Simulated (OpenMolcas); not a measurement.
# CH2N (SMILES C=[N]), step by step

Aim: the energy (UHF/STO-3G), then the energy (CASSCF(5,5)/STO-3G), then a single-point energy (CASPT2(5,5)/STO-3G), then the energy (SC-NEVPT2(5,5)/STO-3G), then a single-point energy (MRCI(5,5)/STO-3G) of CH2N. 

The results are computed with OpenMolcas 26.06.

## 1. The system as given

CH2N: 4 atoms, total charge 0, spin state doublet. SMILES: `C=[N]`. The C1–N2 distance was set to 1.855 Å, away from the relaxed value.

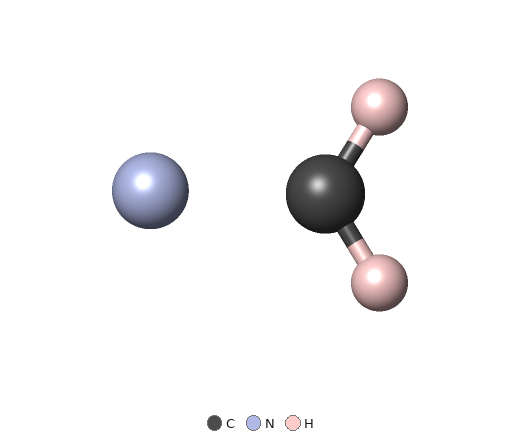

Viewed from a chosen angle; carbon dark grey, nitrogen light blue, hydrogen pink.

## 2. A single-point energy at UHF/STO-3G (run 1)

input.xyz

```xyz
4

C     -0.384053    -0.310687    -0.408567
N      0.727340     0.588370     0.773760
H     -1.241413     0.188123    -0.880917
H     -0.213223    -1.364837    -0.666557
```

step1.input

```
* CH2N Hartree-Fock

&GATEWAY
  BasLib
  $CurrDir
  Coord
  input.xyz
  Basis
  STO-3G
  Group
  NoSym

&SEWARD

&SCF
  UHF
  Spin
  2
  Scramble
  0.25
  PrOrbitals
  1 1
```

The basis set STO-3G is read from a file made from the Basis Set Exchange's data (not shown).

Launch:

```console
$ export MOLCAS_MEM=1860
$ pymolcas step1.input > step1.log
```

What it wrote:

```text
--- Start Module: gateway ---
[...]
--- Stop Module: gateway /rc=_RC_ALL_IS_WELL_ ---
--- Start Module: seward ---
[...]
      Basis functions           12
--- Stop Module: seward /rc=_RC_ALL_IS_WELL_ ---
--- Start Module: scf ---
[...]
       Convergence after  20 Iterations
[...]
::    Total SCF energy                                -92.1845428151
[...]
      Total spin, S                                     1.0393493552
[...]
      Total electronic charge=   15.000000
      Total            charge=   -0.000000
[...]
      Dipole Moment (debye):
      Origin of the operator (angstrom)=    0.1467    0.1187    0.1561
                   X= -4.5960E-01               Y= -3.7179E-01               Z= -4.8893E-01           Total=  7.6715E-01
      Quadrupole Moment (debye*angstrom):
[...]
--- Stop Module: scf /rc=_RC_ALL_IS_WELL_ ---
[...]
```

Wall time 1.9 s (1 thread of Arm Neoverse V1, shared host); peak memory 0.37 GiB.

## 3. The energy at CASSCF(5,5)/STO-3G (run 2)

input.xyz is that of step 2.

step2.input

```
&GATEWAY
BasLib=$CurrDir
Coord=input.xyz
Basis=STO-3G
Group=NoSym
&SEWARD
&RASSCF
FileOrb=$CurrDir/step1.UnaOrb
Spin=2
Nactel=5 0 0
Inactive=5
Ras2=5
OrbListing=Nothing
OrbAppear=Compact
```

The basis set STO-3G is read from a file made from the Basis Set Exchange's data (not shown).

Launch:

```console
$ export MOLCAS_MEM=1860
$ pymolcas step2.input > step2.log
```

What it wrote:

```text
--- Start Module: gateway ---
[...]
--- Stop Module: gateway /rc=_RC_ALL_IS_WELL_ ---
--- Start Module: seward ---
[...]
      Basis functions           12
--- Stop Module: seward /rc=_RC_ALL_IS_WELL_ ---
--- Start Module: rasscf ---
[...]
      Number of active orbitals                  5
[...]
      Spin quantum number                      0.5
[...]
      Active orbitals                            5
[...]
      Number of CSFs                            75
[...]
      Number of root(s) required                 1
[...]
      Convergence after  8 iterations
[...]
      printout of CI-coefficients larger than  0.05 for root  1
      energy=     -92.223362
      conf/sym  11111     Coeff  Weight
             1  22u00  -0.75592 0.57142
             6  2udu0  -0.32173 0.10351
             9  u2d0u   0.09737 0.00948
            16  2uud0  -0.19068 0.03636
            19  u2u0d   0.06511 0.00424
            30  20u20  -0.42387 0.17967
[...]
      Natural orbitals and occupation numbers for root  1
      sym 1:   1.842824   1.406566   1.000000   0.592915   0.157695
      ************************************************************************************************************************
      *                                                    Final results                                                     *
[...]
::    RASSCF root number  1 Total energy:    -92.22336203
[...]
      Total electronic charge=   15.000000
      Total            charge=   -0.000000
[...]
      Dipole Moment (debye):
      Origin of the operator (angstrom)=    0.1467    0.1187    0.1561
                   X= -5.4167E-01               Y= -4.3818E-01               Z= -5.7624E-01           Total=  9.0414E-01
      Quadrupole Moment (debye*angstrom):
[...]
--- Stop Module: rasscf /rc=_RC_ALL_IS_WELL_ ---
[...]
```

Run time: 1.7 s. Hardware: 1 thread of Arm Neoverse V1, shared host; peak memory 0.37 GiB.

## 4. A single-point energy at CASPT2(5,5)/STO-3G (run 3)

input.xyz is that of step 3.

step3.input

```
&GATEWAY
  BasLib = $CurrDir
  Coord = input.xyz
  Basis = STO-3G
  Group = NoSym

&SEWARD

&RASSCF
  FileOrb = $CurrDir/step2.RasOrb
  Spin = 2
  Nactel = 5 0 0
  Inactive = 5
  Ras2 = 5
  OrbListing = Nothing
  OrbAppear = Compact

&CASPT2
  Imaginary = 0.1
  Frozen = 2
```

The basis set STO-3G is read from a file made from the Basis Set Exchange's data (not shown).

Launch:

```console
$ export MOLCAS_MEM=1860
$ pymolcas step3.input > step3.log
```

What it wrote:

```text
--- Start Module: gateway ---
[...]
--- Stop Module: gateway /rc=_RC_ALL_IS_WELL_ ---
[...]
      Basis functions           12
[...]
--- Start Module: rasscf ---
[...]
      Number of active orbitals                  5
[...]
      Spin quantum number                      0.5
[...]
      Active orbitals                            5
[...]
      Number of CSFs                            75
[...]
      Number of root(s) required                 1
[...]
      Convergence after  4 iterations
[...]
      printout of CI-coefficients larger than  0.05 for root  1
      energy=     -92.223362
      conf/sym  11111     Coeff  Weight
             1  22u00  -0.75592 0.57142
             6  2udu0  -0.32173 0.10351
             9  u2d0u   0.09737 0.00948
            16  2uud0  -0.19068 0.03636
            19  u2u0d   0.06511 0.00424
            30  20u20  -0.42387 0.17967
[...]
      Natural orbitals and occupation numbers for root  1
      sym 1:   1.842824   1.406567   1.000000   0.592915   0.157695
      ************************************************************************************************************************
      *                                                    Final results                                                     *
[...]
::    RASSCF root number  1 Total energy:    -92.22336203
[...]
      Total electronic charge=   15.000000
      Total            charge=   -0.000000
[...]
      Dipole Moment (debye):
      Origin of the operator (angstrom)=    0.1467    0.1187    0.1561
                   X= -5.4167E-01               Y= -4.3818E-01               Z= -5.7624E-01           Total=  9.0414E-01
      Quadrupole Moment (debye*angstrom):
[...]
--- Stop Module: rasscf /rc=_RC_ALL_IS_WELL_ ---
--- Start Module: caspt2 ---
[...]
 ###    WARNING: User changed nr of frozen orbitals.                         ###
 ###############################################################################
[...]
      E2 (Variational):          -0.0339653721
      Total energy:             -92.2573273997
[...]
      Reference weight:           0.98519
[...]
::    CASPT2 Root  1     Total energy:    -92.25732740
[...]
--- Stop Module: caspt2 /rc=_RC_ALL_IS_WELL_ ---
[...]
```

It took 1.7 s on 1 thread of Arm Neoverse V1, shared host; peak memory 0.37 GiB.

## 5. A single-point energy at SC-NEVPT2(5,5)/STO-3G (run 4)

input.xyz is that of step 4.

step4.inp

```
* CH2N NEVPT2
&GATEWAY
BasLib
$CurrDir
Coord
input.xyz
Basis
STO-3G
Group
NoSym
&SEWARD
&RASSCF
FileOrb
$CurrDir/step2.RasOrb
Spin
2
Nactel
5 0 0
Inactive
5
Ras2
5
OrbListing
Nothing
OrbAppear
Compact
&CASPT2
SC-NEVPT2
Frozen
2
```

The basis set STO-3G is read from a file made from the Basis Set Exchange's data (not shown).

Launch:

```console
$ export MOLCAS_MEM=1860
$ pymolcas step4.inp > step4.log
```

What it wrote:

```text
--- Start Module: gateway ---
[...]
--- Stop Module: gateway /rc=_RC_ALL_IS_WELL_ ---
[...]
      Basis functions           12
[...]
--- Start Module: rasscf ---
[...]
      Number of active orbitals                  5
[...]
      Spin quantum number                      0.5
[...]
      Active orbitals                            5
[...]
      Number of CSFs                            75
[...]
      Number of root(s) required                 1
[...]
      Convergence after  4 iterations
[...]
      printout of CI-coefficients larger than  0.05 for root  1
      energy=     -92.223362
      conf/sym  11111     Coeff  Weight
             1  22u00  -0.75592 0.57142
             6  2udu0  -0.32173 0.10351
             9  u2d0u   0.09737 0.00948
            16  2uud0  -0.19068 0.03636
            19  u2u0d   0.06511 0.00424
            30  20u20  -0.42387 0.17967
[...]
      Natural orbitals and occupation numbers for root  1
      sym 1:   1.842824   1.406567   1.000000   0.592915   0.157695
      ************************************************************************************************************************
      *                                                    Final results                                                     *
[...]
::    RASSCF root number  1 Total energy:    -92.22336203
[...]
      Total electronic charge=   15.000000
      Total            charge=   -0.000000
[...]
      Dipole Moment (debye):
      Origin of the operator (angstrom)=    0.1467    0.1187    0.1561
                   X= -5.4167E-01               Y= -4.3818E-01               Z= -5.7624E-01           Total=  9.0414E-01
      Quadrupole Moment (debye*angstrom):
[...]
--- Stop Module: rasscf /rc=_RC_ALL_IS_WELL_ ---
--- Start Module: caspt2 ---
[...]
 ###    WARNING: User changed nr of frozen orbitals.                         ###
 ###############################################################################
[...]
      E2 (Variational):          -0.0332071387
[...]
      E2 (Variational):          -0.0329578778
      Total energy:             -92.2563199054
[...]
      Reference weight:           0.98614
[...]
::    SC-NEVPT2 Root  1     Total energy:    -92.25631991
[...]
--- Stop Module: caspt2 /rc=_RC_ALL_IS_WELL_ ---
[...]
```

Wall time 1.8 s (1 thread of Arm Neoverse V1, shared host); peak memory 0.37 GiB.

## 6. The energy at MRCI(5,5)/STO-3G (run 5)

input.xyz is that of step 5.

step5.input

```
&gateway
 baslib
 $CurrDir
 coord
 input.xyz
 basis
 STO-3G
 group
 NoSym

&seward

&rasscf
 fileorb
 $CurrDir/step2.RasOrb
 spin
 2
 nactel
 5 0 0
 inactive
 5
 ras2
 5
 orblisting
 Nothing
 orbappear
 Compact

&motra
 lumorb
 frozen
 2

&guga
 electrons
 11
 spin
 2
 inactive
 3
 active
 5
 ciall
 1

&mrci
 sdci
```

The basis set STO-3G is read from a file made from the Basis Set Exchange's data (not shown).

Launch:

```console
$ export MOLCAS_MEM=1860
$ pymolcas step5.input > step5.log
```

What it wrote:

```text
--- Start Module: gateway ---
[...]
--- Stop Module: gateway /rc=_RC_ALL_IS_WELL_ ---
[...]
      Basis functions           12
[...]
      Number of active orbitals                  5
[...]
      Spin quantum number                      0.5
[...]
      Active orbitals                            5
[...]
      Number of CSFs                            75
[...]
      Number of root(s) required                 1
[...]
      Convergence after  4 iterations
[...]
      printout of CI-coefficients larger than  0.05 for root  1
      energy=     -92.223362
      conf/sym  11111     Coeff  Weight
             1  22u00  -0.75592 0.57142
             6  2udu0  -0.32173 0.10351
             9  u2d0u   0.09737 0.00948
            16  2uud0  -0.19068 0.03636
            19  u2u0d   0.06511 0.00424
            30  20u20  -0.42387 0.17967
[...]
      Natural orbitals and occupation numbers for root  1
      sym 1:   1.842824   1.406567   1.000000   0.592915   0.157695
      ************************************************************************************************************************
      *                                                    Final results                                                     *
[...]
::    RASSCF root number  1 Total energy:    -92.22336203
[...]
      Dipole Moment (debye):
      Origin of the operator (angstrom)=    0.1467    0.1187    0.1561
                   X= -5.4167E-01               Y= -4.3818E-01               Z= -5.7624E-01           Total=  9.0414E-01
      Quadrupole Moment (debye*angstrom):
[...]
      *** WARNING: Default frozen orbitals is overwritten by user input.
      *** Default values:   2
[...]
--- Start Module: guga ---
[...]
--- Stop Module: guga /rc=_RC_ALL_IS_WELL_ ---
--- Start Module: mrci ---
[...]
       (But an ACPF correction will be computed)
       USE THE DEFAULT ACPF G-VALUE GFAC=  0.18181818181818182
[...]
                      CI ENERGY:   -92.27205008
[...]
                ACPF CORRECTION:    -0.00129553
[...]
      Total electronic charge=   15.000000
      Total            charge=    0.000000
[...]
     ACPF CORRECTION:     -0.00129553
[...]
  CI State   1     Total energy:    -92.27205008     QDav:     -0.00159284     QACPF:     -0.00129553
[...]
--- Stop Module: mrci /rc=_RC_ALL_IS_WELL_ ---
[...]
```

Wall time 3.3 s (1 thread of Arm Neoverse V1, shared host); peak memory 0.37 GiB.

## 7. Results

```
                                                    quantity         value
                             run 1, UHF/STO-3G: total energy  -92.18454 Eh
                            run 1, UHF/STO-3G: dipole moment        0.77 D
       run 1, UHF/STO-3G: HOMO energy (highest over α and β)     -10.19 eV
        run 1, UHF/STO-3G: LUMO energy (lowest over α and β)       9.46 eV
                                     run 1, UHF/STO-3G: ⟨S²⟩         2.120
                     run 2, CASSCF(5,5)/STO-3G: total energy  -92.22336 Eh
   run 2, CASSCF(5,5)/STO-3G: dipole moment (CASSCF density)        0.90 D
                     run 3, CASPT2(5,5)/STO-3G: total energy  -92.25733 Eh
   run 3, CASPT2(5,5)/STO-3G: dipole moment (CASSCF density)        0.90 D
                  run 4, SC-NEVPT2(5,5)/STO-3G: total energy  -92.25632 Eh
run 4, SC-NEVPT2(5,5)/STO-3G: dipole moment (CASSCF density)        0.90 D
                       run 5, MRCI(5,5)/STO-3G: total energy  -92.27205 Eh
     run 5, MRCI(5,5)/STO-3G: dipole moment (CASSCF density)        0.90 D
```

⟨S²⟩ (run 1, UHF/STO-3G) is 2.12 where a pure doublet has 0.75: the reference is spin-contaminated. Mulliken charges (run 1, UHF/STO-3G) run from -0.10 on C1 to +0.05 on H3; they depend strongly on the basis. Mulliken charges (run 2, CASSCF(5,5)/STO-3G) run from -0.10 on C1 to +0.06 on H3. Mulliken charges (run 4, SC-NEVPT2(5,5)/STO-3G) of the CASSCF density run from -0.10 on C1 to +0.06 on H3; they depend strongly on the basis. Mulliken charges (run 5, MRCI(5,5)/STO-3G) of the CASSCF density run from -0.10 on C1 to +0.06 on H3.
